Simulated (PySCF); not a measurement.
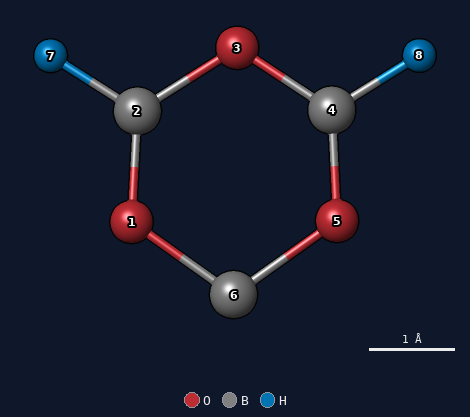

**Figure 1.** The structure as given in the input (ball-and-stick view, seen on its broad side; atoms are numbered from 1 in the order of the input). Bond lengths as drawn: B–H 1.22 Å and B–O 1.32 to 1.50 Å.

## Geometry relaxation of B3H2O3 (charge −1)

- system: B3H2O3, charge −1
- method: PBE0-D3(BJ)/def2-SVP geometry optimisation, gas phase (PySCF 2.14.0)

Output:
```
step   0  E = -301.07230977  max force = 0.030510
step   1  E = -301.07542757  max force = 0.009271
step   2  E = -301.07613971  max force = 0.002994
step   3  E = -301.07646248  max force = 0.002673
step   4  E = -301.07664778  max force = 0.001674
step   5  E = -301.07666879  max force = 0.000934
step   6  E = -301.07667125  max force = 0.000224
optimisation converged
```

Trajectory as extended XYZ (Å, eV, eV/Å), 7 frames, from step=0 to step=6:
```
8
Properties=species:S:1:pos:R:3:forces:R:3 step=0 energy=-8192.59484
O     0.5362   -0.3229    1.4309   -0.6749  -0.6509  -0.5516
B     0.6975    0.7369    0.6523    0.4923   0.9955  -0.4003
O     0.1577    0.8834   -0.6285    0.8621   0.3906   1.2101
B    -0.5588   -0.1839   -1.0468   -1.0945   0.0896  -1.5689
O    -0.8322   -1.2674   -0.3471    0.6495  -0.4183   1.5211
B    -0.3034   -1.4882    1.0425   -0.2045  -0.3728  -0.0007
H     1.3876    1.6735    1.0321   -0.0307   0.0457   0.0185
H    -1.0386   -0.0599   -2.1632    0.0006  -0.0794  -0.2281
8
Properties=species:S:1:pos:R:3:forces:R:3 step=1 energy=-8192.67968
O     0.1132   -0.1784    1.4987    0.1930   0.0746   0.1881
B     0.4789    0.8583    0.7319   -0.0602  -0.2899   0.1598
O     0.2246    0.8782   -0.6236   -0.1755   0.0178  -0.3691
B    -0.3484   -0.2727   -1.1506    0.3474  -0.0385   0.4767
O    -0.4668   -1.3843   -0.4102   -0.2889  -0.0529  -0.4232
B    -0.3153   -1.5168    1.0397    0.0660   0.2337   0.0484
H     1.0721    1.8196    1.1962   -0.0518   0.0492   0.0294
H    -0.7119   -0.2324   -2.3100   -0.0300   0.0060  -0.1101
8
Properties=species:S:1:pos:R:3:forces:R:3 step=2 energy=-8192.69906
O     0.1548   -0.1884    1.5056    0.0778  -0.0820  -0.1221
B     0.4860    0.8498    0.7291   -0.0138   0.0514   0.1014
O     0.2217    0.8810   -0.6291   -0.0043  -0.1540   0.0010
B    -0.3346   -0.2782   -1.1458   -0.1083   0.0946   0.0032
O    -0.5069   -1.3843   -0.4137   -0.0150   0.0537  -0.0034
B    -0.3194   -1.5094    1.0395    0.0138   0.0445   0.0795
H     1.0447    1.8318    1.1961   -0.0197   0.0235   0.0101
H    -0.7000   -0.2310   -2.3096    0.0695  -0.0318  -0.0696
8
Properties=species:S:1:pos:R:3:forces:R:3 step=3 energy=-8192.70784
O     0.1981   -0.2026    1.5039    0.0169  -0.0892  -0.1217
B     0.4914    0.8484    0.7322   -0.0072   0.0885  -0.0493
O     0.2118    0.8779   -0.6257    0.0064  -0.0166   0.1158
B    -0.3520   -0.2744   -1.1436    0.0244   0.0257  -0.1374
O    -0.5448   -1.3741   -0.4094   -0.0259   0.0522   0.1190
B    -0.3172   -1.5063    1.0411   -0.0141  -0.0493   0.0508
H     1.0272    1.8440    1.2000   -0.0219  -0.0038  -0.0105
H    -0.6682   -0.2414   -2.3263    0.0212  -0.0074   0.0334
8
Properties=species:S:1:pos:R:3:forces:R:3 step=4 energy=-8192.71288
O     0.2444   -0.2225    1.4914    0.0078  -0.0210   0.0068
B     0.4963    0.8476    0.7321   -0.0066   0.0237  -0.0798
O     0.2048    0.8783   -0.6224    0.0445   0.0861   0.0703
B    -0.3571   -0.2717   -1.1435   -0.0243  -0.0385  -0.0825
O    -0.5872   -1.3574   -0.3987   -0.0003  -0.0031   0.0624
B    -0.3194   -1.5078    1.0443   -0.0225  -0.0342  -0.0180
H     1.0023    1.8559    1.2046   -0.0125  -0.0099  -0.0027
H    -0.6379   -0.2510   -2.3357    0.0138  -0.0032   0.0434
8
Properties=species:S:1:pos:R:3:forces:R:3 step=5 energy=-8192.71346
O     0.2566   -0.2291    1.4869    0.0073  -0.0026   0.0183
B     0.4977    0.8461    0.7303   -0.0029   0.0165  -0.0153
O     0.2044    0.8818   -0.6222    0.0137   0.0315   0.0221
B    -0.3583   -0.2693   -1.1429   -0.0074  -0.0480  -0.0302
O    -0.5988   -1.3517   -0.3954    0.0015   0.0050   0.0155
B    -0.3218   -1.5092    1.0445   -0.0127  -0.0059  -0.0237
H     0.9935    1.8569    1.2068    0.0029   0.0009   0.0061
H    -0.6270   -0.2540   -2.3360   -0.0023   0.0026   0.0072
8
Properties=species:S:1:pos:R:3:forces:R:3 step=6 energy=-8192.71352
O     0.2572   -0.2301    1.4867    0.0027   0.0029   0.0104
B     0.4975    0.8463    0.7311   -0.0003  -0.0031  -0.0078
O     0.2050    0.8822   -0.6214    0.0042   0.0083  -0.0008
B    -0.3569   -0.2696   -1.1441   -0.0079  -0.0115   0.0078
O    -0.5998   -1.3510   -0.3960    0.0055   0.0029  -0.0015
B    -0.3238   -1.5093    1.0433   -0.0066  -0.0015  -0.0084
H     0.9928    1.8567    1.2091   -0.0003   0.0001   0.0022
H    -0.6257   -0.2537   -2.3367    0.0027   0.0019  -0.0019
```

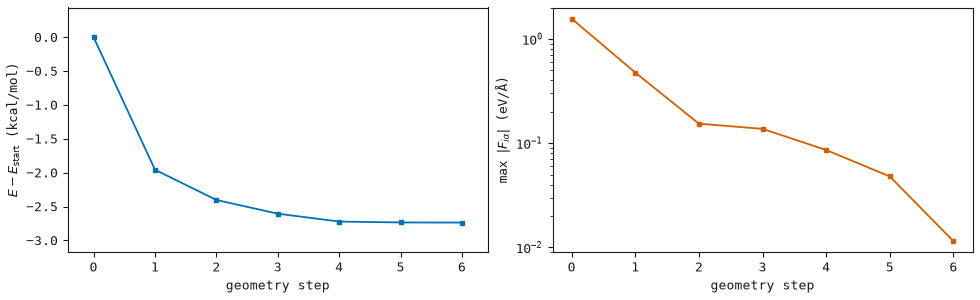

**Figure 2.** Progress of the relaxation, step by step (steps are counted from 0).

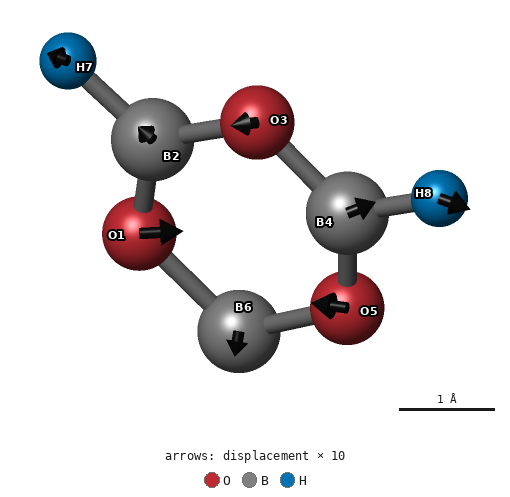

**Figure 3.** The starting structure with the displacements as black arrows, magnified 10 times (ball-and-stick view, seen at a tilt). The two geometries are laid on each other by the best rigid fit. The energy falls by 2.74 kcal/mol in 6 geometry steps. Largest force component: 1.6 eV/Å at the start, 0.011 eV/Å at the end. The atom that moves furthest after the best rigid fit is O1 (0.047 Å). By element the largest moves are O 0.047 Å, H 0.035 Å, B 0.033 Å. Among the contacts that change: O3–B4 1.352 → 1.384 Å, O5–B6 1.503 → 1.474 Å, B4–O5 1.318 → 1.337 Å, O1–B6 1.488 → 1.473 Å. Among the angles that change: B4–O5–B6 122.6° → 126.8°, O3–B4–O5 126.5° → 122.4°, O1–B6–O5 109.0° → 105.9°. (Atoms are counted from 1 in the order of the input.)

The run was set up as follows.

The input:
```
{"job": {"xc": "PBE0", "basis": "def2-SVP", "d3": "d3bj", "grid": 2, "kind": "geom", "shake": 0.01}, "charge": -1, "multiplicity": 1}
O      0.536223    -0.322940     1.430856
B      0.697470     0.736913     0.652289
O      0.157728     0.883419    -0.628523
B     -0.558767    -0.183936    -1.046840
O     -0.832181    -1.267412    -0.347100
B     -0.303398    -1.488222     1.042501
H      1.387590     1.673517     1.032153
H     -1.038589    -0.059892    -2.163235
```

The first line tells a small driver script what to run in PySCF; the rest is the geometry in Å.

Launch command:
```bash
OMP_NUM_THREADS=1 python <driver script> task.json out
```

Summary:

- outcome: converged
- total energy: −301.076671 hartree
- point group: C2v
- hardware: 1 CPU thread, shared host
- wall time: 26 s
- peak memory: 0.5 GiB

Hardware: one thread of Arm Neoverse V1. The machine was shared with other jobs.
